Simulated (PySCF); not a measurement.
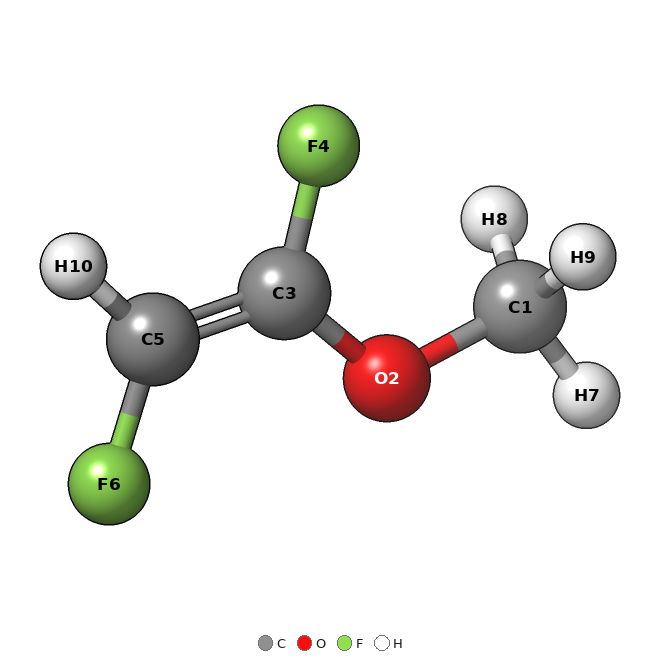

Geometry: an end point of a reaction path computed with GFN2-xTB. Level of theory: B3LYP/pcJ-1 indirect spin-spin coupling, non-relativistic, gas phase (PySCF 2.14.0). Isotopes: 13C, 19F, 1H, 17O.

Give the spin–spin coupling constants of these pairs, with the number of bonds between them: C3/F4, C5/F6, O2/F4, C3/F6, F4/C5, F6/H10, C1/F4, O2/F6, F4/F6.

| pair | bonds apart | J (Hz) |
| --- | --- | --- |
| C3, F4 | 1 | −341.3 |
| C5, F6 | 1 | −303.2 |
| O2, F4 | 2 | 23.1 |
| C3, F6 | 2 | 30.4 |
| F4, C5 | 2 | 81.2 |
| F6, H10 | 2 | 77.9 |
| C1, F4 | 3 | 19.9 |
| O2, F6 | 3 | −7.9 |
| F4, F6 | 3 | −167.4 |

Density functionals are unreliable for couplings to fluorine, so those rows may be far off.

Time and hardware: the B3LYP/pcJ-1 indirect spin-spin coupling run behind this (10 atoms in its input) took 15 s of wall time on one thread of AMD EPYC 9R14, with a peak memory of 0.81 GiB. The host was shared, so the time is rough.
